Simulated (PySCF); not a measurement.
# Geometry relaxation of BH$_{2}$

BH$_{2}$, multiplicity 2, computed with PBE0/def2-TZVP, UKS, dispersion D4 (PySCF 2.14.0).

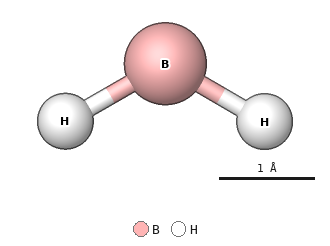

The starting structure (ball-and-stick view, seen on its broad side). Bond lengths as drawn: B–H 1.21 to 1.22 Å.

**Input (run.py)**
```python
from pyscf import gto, dft
from pyscf.geomopt.geometric_solver import kernel as optimise

molecule = gto.M(
    atom='''
B   -0.820085   0.654593  -0.680641
H   -1.464365  -0.263136  -1.140170
H   -1.109567   1.803453  -0.961767
''',
    charge=0,
    verbose=3,
    spin=1,
    basis='def2-tzvp',
    max_memory=1860,
)

myscf = dft.UKS(molecule, xc='pbe0')
myscf = myscf.density_fit(auxbasis='def2-universal-jkfit')
myscf.conv_tol = 1e-09
myscf.max_cycle = 100
myscf.grids.level = 4
myscf.disp = 'd4'
converged, mol_eq = optimise(myscf, maxsteps=80)
print('converged:', converged)
print(mol_eq.tostring())

myscf.reset(mol_eq)
molecule = mol_eq
myscf.kernel()
etot = myscf.e_tot
print('E = %.10f Eh' % etot)
```

Launch command:
```bash
OMP_NUM_THREADS=1 python run.py
```

**Log**
```
#|     Arguments passed to driver run_optimizer():      |#
customengine              <pyscf.geomopt.geometric_solver.PySCFEngine object>
maxiter                   80
----------------------------------------------------------
Custom engine selected.
Bonds will be generated from interatomic distances less than 1.20 times sum of covalent radii
9 internal coordinates being used (instead of 9 Cartesians)
Internal coordinate system (atoms numbered from 1):
Distance 1-2
Distance 1-3
Angle 2-1-3
Translation-X 1-3
Translation-Y 1-3
Translation-Z 1-3
Rotation-A 1-3
Rotation-B 1-3
Rotation-C 1-3
<class 'geometric.internal.Distance'> : 2
<class 'geometric.internal.Angle'> : 1
<class 'geometric.internal.TranslationX'> : 1
<class 'geometric.internal.TranslationY'> : 1
<class 'geometric.internal.TranslationZ'> : 1
<class 'geometric.internal.RotationA'> : 1
<class 'geometric.internal.RotationB'> : 1
<class 'geometric.internal.RotationC'> : 1
> ===== Optimization Info: ====
> Job type: Energy minimization
> Maximum number of optimization cycles: 80
> Initial / maximum trust radius (Angstrom): 0.100 / 0.300
> Convergence Criteria:
> Will converge when all 5 criteria are reached:
>  |Delta-E| < 1.00e-06
>  RMS-Grad  < 3.00e-04
>  Max-Grad  < 4.50e-04
>  RMS-Disp  < 1.20e-03
>  Max-Disp  < 1.80e-03
> === End Optimization Info ===

Geometry optimization cycle 1
Cartesian coordinates (Angstrom)
 Atom        New coordinates             dX        dY        dZ
   B  -0.820085   0.654593  -0.680641    0.000000  0.000000  0.000000
   H  -1.464365  -0.263136  -1.140170    0.000000  0.000000  0.000000
   H  -1.109567   1.803453  -0.961767    0.000000  0.000000  0.000000

WARN: Mole.unit (angstrom) is changed to Bohr

WARN: HOMO -0.158446322587123 >= LUMO -0.158446322587123

converged SCF energy = -25.8933295700848  <S^2> = 0.75168776  2S+1 = 2.001687
--------------- DFUKS_Scanner gradients ---------------
         x                y                z
0 B     0.0141913538    -0.0056213322     0.0113573294
1 H    -0.0073535362    -0.0014660977    -0.0056755932
2 H    -0.0068377618     0.0070874206    -0.0056816696
----------------------------------------------
cycle 1: E = -25.8933295701  dE = -25.8933  norm(grad) = 0.0240767
Step    0 : Gradient = 1.390e-02/1.903e-02 (rms/max) Energy = -25.8933295701
Hessian Eigenvalues: 5.00000e-02 5.00000e-02 5.00000e-02 ... 1.60000e-01 2.34194e-01 2.38227e-01

Geometry optimization cycle 2
Cartesian coordinates (Angstrom)
 Atom        New coordinates             dX        dY        dZ
   B  -0.848002   0.663396  -0.702876   -0.027917  0.008803 -0.022235
   H  -1.452285  -0.275986  -1.130118    0.012080 -0.012850  0.010052
   H  -1.093732   1.807500  -0.949587    0.015835  0.004047  0.012180
converged SCF energy = -25.8945633956982  <S^2> = 0.75178233  2S+1 = 2.0017815
--------------- DFUKS_Scanner gradients ---------------
         x                y                z
0 B     0.0047491280    -0.0011598315     0.0037662351
1 H    -0.0023366363     0.0007814200    -0.0018630994
2 H    -0.0024125250     0.0003783332    -0.0019031501
----------------------------------------------
cycle 2: E = -25.8945633957  dE = -0.00123383  norm(grad) = 0.00756379
Step    1 : Displace = 2.695e-02/3.676e-02 (rms/max) Trust = 1.000e-01 (=) Grad = 4.367e-03/6.171e-03 (rms/max) E (change) = -25.8945633957 (-1.234e-03) Quality = 1.353
Hessian Eigenvalues: 5.00000e-02 5.00000e-02 5.00000e-02 ... 9.71421e-02 2.36853e-01 2.50626e-01

Geometry optimization cycle 3
Cartesian coordinates (Angstrom)
 Atom        New coordinates             dX        dY        dZ
   B  -0.867430   0.668243  -0.718288   -0.019428  0.004847 -0.015412
   H  -1.444768  -0.291163  -1.123520    0.007517 -0.015177  0.006598
   H  -1.081819   1.817835  -0.940772    0.011913  0.010335  0.008815
converged SCF energy = -25.8948093274408  <S^2> = 0.75189178  2S+1 = 2.0018909
--------------- DFUKS_Scanner gradients ---------------
         x                y                z
0 B     0.0002649114     0.0001149811     0.0002015465
1 H    -0.0000741840     0.0004761115    -0.0000807255
2 H    -0.0001907682    -0.0005911807    -0.0001207907
----------------------------------------------
cycle 3: E = -25.8948093274  dE = -0.000245932  norm(grad) = 0.000873613
Step    2 : Displace = 2.078e-02/2.527e-02 (rms/max) Trust = 1.414e-01 (+) Grad = 5.044e-04/6.328e-04 (rms/max) E (change) = -25.8948093274 (-2.459e-04) Quality = 1.091
Hessian Eigenvalues: 5.00000e-02 5.00000e-02 5.00000e-02 ... 8.55799e-02 2.36830e-01 2.54972e-01

Geometry optimization cycle 4
Cartesian coordinates (Angstrom)
 Atom        New coordinates             dX        dY        dZ
   B  -0.869833   0.668682  -0.720187   -0.002403  0.000440 -0.001899
   H  -1.444020  -0.294231  -1.122789    0.000749 -0.003068  0.000731
   H  -1.080163   1.820466  -0.939605    0.001656  0.002632  0.001167
converged SCF energy = -25.8948138821952  <S^2> = 0.75190972  2S+1 = 2.0019088
--------------- DFUKS_Scanner gradients ---------------
         x                y                z
0 B     0.0000199264    -0.0000062963     0.0000159260
1 H    -0.0000055290     0.0000274584    -0.0000056257
2 H    -0.0000144330    -0.0000212453    -0.0000102592
----------------------------------------------
cycle 4: E = -25.8948138822  dE = -4.55475e-06  norm(grad) = 4.76598e-05
Step    3 : Displace = 3.220e-03/3.328e-03 (rms/max) Trust = 2.000e-01 (+) Grad = 2.752e-05/2.857e-05 (rms/max) E (change) = -25.8948138822 (-4.555e-06) Quality = 1.056
Hessian Eigenvalues: 5.00000e-02 5.00000e-02 5.00000e-02 ... 8.10203e-02 2.36896e-01 2.53622e-01

Geometry optimization cycle 5
Cartesian coordinates (Angstrom)
 Atom        New coordinates             dX        dY        dZ
   B  -0.869994   0.668724  -0.720316   -0.000161  0.000042 -0.000129
   H  -1.443967  -0.294420  -1.122740    0.000052 -0.000189  0.000049
   H  -1.080053   1.820616  -0.939527    0.000110  0.000150  0.000078
converged SCF energy = -25.8948138982256  <S^2> = 0.75191084  2S+1 = 2.0019099
--------------- DFUKS_Scanner gradients ---------------
         x                y                z
0 B     0.0000001793     0.0000004005     0.0000001718
1 H    -0.0000002263    -0.0000003502    -0.0000001503
2 H     0.0000000116    -0.0000001330     0.0000000202
----------------------------------------------
cycle 5: E = -25.8948138982  dE = -1.60304e-08  norm(grad) = 6.6083e-07
```

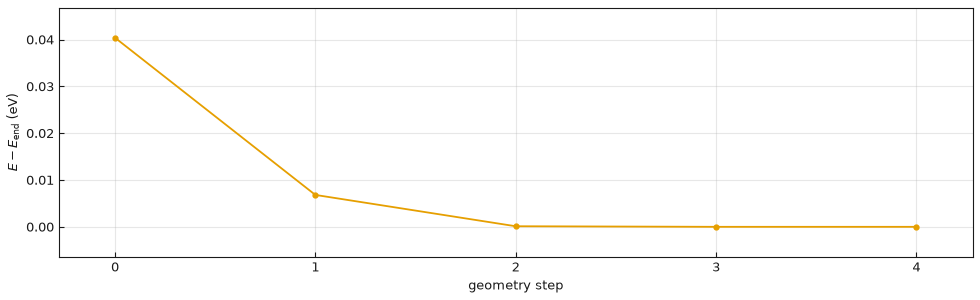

Progress of the relaxation, step by step (steps are counted from 0).

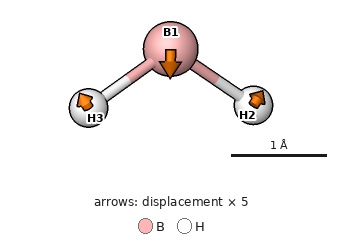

The starting structure with the displacements as orange arrows, magnified 5 times (ball-and-stick view, seen at a tilt). The two geometries are laid on each other by the best rigid fit. Over 4 geometry steps the energy falls by 0.040 eV. Largest force component: 0.73 eV/Å at the start, under 0.0001 eV/Å at the end. B1 moves most after the best rigid fit: 0.065 Å. Largest moves by element: B 0.065 Å, H 0.041 Å. Distances before and after: B1–H3 1.218 → 1.191 Å, B1–H2 1.212 → 1.191 Å. Among the angles that change: H2–B1–H3 120.0° → 129.4°. (Atoms are counted from 1 in the order of the input.)

```
Step    4 : Displace = 2.047e-04/2.102e-04 (rms/max) Trust = 2.828e-01 (+) Grad = 3.815e-07/4.712e-07 (rms/max) E (change) = -25.8948138982 (-1.603e-08) Quality = 1.007
Hessian Eigenvalues: 5.00000e-02 5.00000e-02 5.00000e-02 ... 8.10203e-02 2.36896e-01 2.53622e-01
Converged! =D

converged: True
B          -0.86999405        0.66872396       -0.72031550
H          -1.44396747       -0.29441996       -1.12273988
H          -1.08005303        1.82061625       -0.93952662

WARN: HOMO -0.149030897748403 >= LUMO -0.149030897748403

converged SCF energy = -25.8948138982376  <S^2> = 0.75191084  2S+1 = 2.0019099
E = -25.8948138982 Eh
```

**Trajectory as extended XYZ (Å, eV, eV/Å), 5 frames, from step=0 to step=4**
```
3
Properties=species:S:1:pos:R:3:forces:R:3 step=0 energy=-704.59339
B    -0.8201    0.6546   -0.6806   -0.7297   0.2891  -0.5840
H    -1.4644   -0.2631   -1.1402    0.3781   0.0754   0.2919
H    -1.1096    1.8035   -0.9618    0.3516  -0.3644   0.2922
3
Properties=species:S:1:pos:R:3:forces:R:3 step=1 energy=-704.62697
B    -0.8480    0.6634   -0.7029   -0.2442   0.0596  -0.1937
H    -1.4523   -0.2760   -1.1301    0.1202  -0.0402   0.0958
H    -1.0937    1.8075   -0.9496    0.1241  -0.0195   0.0979
3
Properties=species:S:1:pos:R:3:forces:R:3 step=2 energy=-704.63366
B    -0.8674    0.6682   -0.7183   -0.0136  -0.0059  -0.0104
H    -1.4448   -0.2912   -1.1235    0.0038  -0.0245   0.0042
H    -1.0818    1.8178   -0.9408    0.0098   0.0304   0.0062
3
Properties=species:S:1:pos:R:3:forces:R:3 step=3 energy=-704.63378
B    -0.8698    0.6687   -0.7202   -0.0010   0.0003  -0.0008
H    -1.4440   -0.2942   -1.1228    0.0003  -0.0014   0.0003
H    -1.0802    1.8205   -0.9396    0.0007   0.0011   0.0005
3
Properties=species:S:1:pos:R:3:forces:R:3 step=4 energy=-704.63378
B    -0.8700    0.6687   -0.7203    0.0000   0.0000   0.0000
H    -1.4440   -0.2944   -1.1227    0.0000   0.0000   0.0000
H    -1.0801    1.8206   -0.9395    0.0000   0.0000   0.0000
```

**Summary**

| quantity | value |
| --- | --- |
| outcome | converged |
| total energy | −25.894814 hartree |
| dispersion energy | −0.000339 hartree |
| basis functions | 43 |
| ⟨S²⟩ | 0.752 |
| dipole moment | 0.50 D |
| hardware | 1 thread of Arm Neoverse V1, 112 GiB of memory available, shared host |
| wall time | 12 s |
| peak memory | 0.45 GiB |
